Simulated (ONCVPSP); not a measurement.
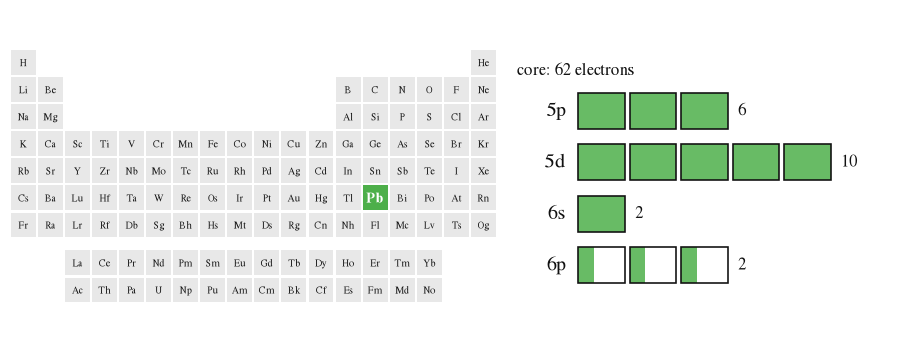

Left, the place of lead in the periodic table; right, the valence shells of the reference configuration: a box for each of the 2l + 1 orbitals, shaded by the share of the shell that is filled, with the electron count at the right.

# Pb: pseudopotential generation

- system: lead (Pb, Z = 82), core [Kr] 4d10 4f14 5s2, reference valence 5p6 5d10 6s2 6p2, valence charge 20.
- method: ONCV potential, LDA (Perdew-Wang 92), scalar-relativistic, made with ONCVPSP 4.0.1

### The input
```
# ATOM AND REFERENCE CONFIGURATION
# atsym  z   nc   nv     iexc    psfile
  Pb 82.00   11    4  -001012      upf
#
#   n    l    f
    1    0    2.00
    2    0    2.00
    2    1    6.00
    3    0    2.00
    3    1    6.00
    3    2   10.00
    4    0    2.00
    4    1    6.00
    4    2   10.00
    4    3   14.00
    5    0    2.00
    5    1    6.00
    5    2   10.00
    6    0    2.00
    6    1    2.00
#
# PSEUDOPOTENTIAL AND OPTIMIZATION
# lmax
    2
#
#   l,   rc,      ep,       ncon, nbas, qcut
    0    1.50    0.00    3    7    4.00
    1    1.40    0.00    4    7   11.10
    2    1.30    0.00    4    7    6.40
#
# LOCAL POTENTIAL
# lloc, lpopt,  rc(5),   dvloc0
    4    5    1.20   -1.00
#
# VANDERBILT-KLEINMAN-BYLANDER PROJECTORs
# l, nproj, debl
    0    2    3.10
    1    3    0.30
    2    2    2.60
#
# MODEL CORE CHARGE
# icmod, fcfact, rcfact
    3    4.00    1.80
#
# LOG DERIVATIVE ANALYSIS
# epsh1, epsh2, depsh
   -5.00    5.00    0.04
#
# OUTPUT GRID
# rlmax, drl
    6.00    0.01
#
# TEST CONFIGURATIONS
# ncnf
    4
# nvcnf
#   n    l    f
    4
    5    1    6.00
    5    2   10.00
    6    0    2.00
    6    1    1.00
#
    4
    5    1    6.00
    5    2   10.00
    6    0    2.00
    6    1    0.00
#
    4
    5    1    6.00
    5    2   10.00
    6    0    1.00
    6    1    0.00
#
    4
    5    1    6.00
    5    2   10.00
    6    0    0.00
    6    1    0.00
#
```

Launched with:
```bash
oncvpsp.x < Pb.dat > Pb.out
```

### Output (extracts)
```
ONCVPSP  (Optimized Norm-Conservinng Vanderbilt PSeudopotential)
scalar-relativistic version 4.0.1

#   n    l    f        energy (Ha)
    1    0    2.00    -3.2364878E+03
    2    0    2.00    -5.7892785E+02
    2    1    6.00    -4.9669971E+02
    3    0    2.00    -1.3895929E+02
    3    1    6.00    -1.1538965E+02
    3    2   10.00    -9.1331362E+01
    4    0    2.00    -3.1432531E+01
    4    1    6.00    -2.3707765E+01
    4    2   10.00    -1.4771121E+01
    4    3   14.00    -4.8970107E+00
    5    0    2.00    -5.3075802E+00
    5    1    6.00    -3.1590578E+00
    5    2   10.00    -7.8250508E-01
    6    0    2.00    -4.5280002E-01
    6    1    2.00    -1.3614640E-01

Reference configufation results
  iterations    22
  all-electron total energy (Ha)   -2.08706931D+04

Begin loop to  construct optimized pseudo wave functions
and semi-local pseudopoentials for all angular momenta

   Wellstate for l =  0  n =  8
     eigenvalue =   2.6472
     asymptotic potential =   3.1472
     half-point radius =  3.5064

Calculating optimized projector #   1

 for l=   0

    Fraction of norm inside rc  0.129310
    Optimizing pswf for qcut=   4.00 a_B^-1,  ecut=   7.99 Ha
    Residual kinetic energy error=  6.86D-03 Ha
 ERROR pspot:  first pseudo wave function has node,          program will stop
 ERROR pspot: try changing psp parameters for this l
```

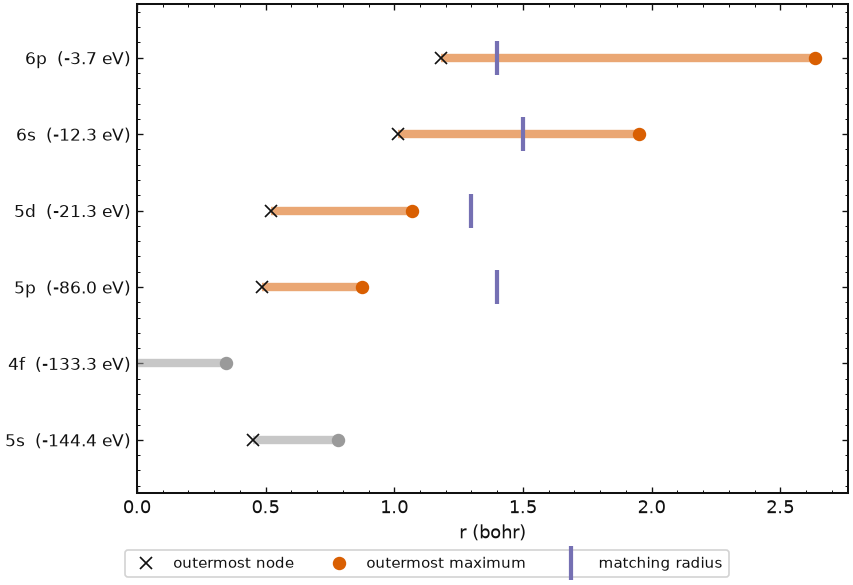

Outer shells of the all-electron reference atom: each bar runs from the outermost node (or the nucleus) to the outermost maximum of u(r); the tick is the radius chosen for the pseudo-wave. Shells without a tick have no pseudo-wave of their own. Levels, nodes and maxima are from ld1.x, scalar-relativistic.

- Radii against the shells: 5p: 1.40 bohr, outside the maximum; 5d: 1.30 bohr, outside the maximum; 6s: 1.50 bohr, between node and maximum; 6p: 1.40 bohr, between node and maximum.

### What the run reported

```tsv
quantity	value
outcome	ended with an error
hardware	1 CPU thread, shared host
```

### What went wrong

The generator stopped with the message “ERROR pspot: first pseudo wave function has node, program will stop”. In words: the optimised pseudo-wave of the first projector has a node, so the radial equation cannot be inverted for a potential. It was at work on the s channel when it stopped.

Timing: the ONCVPSP run behind this lasted 0.23 s of wall time on one thread (processor not recorded).
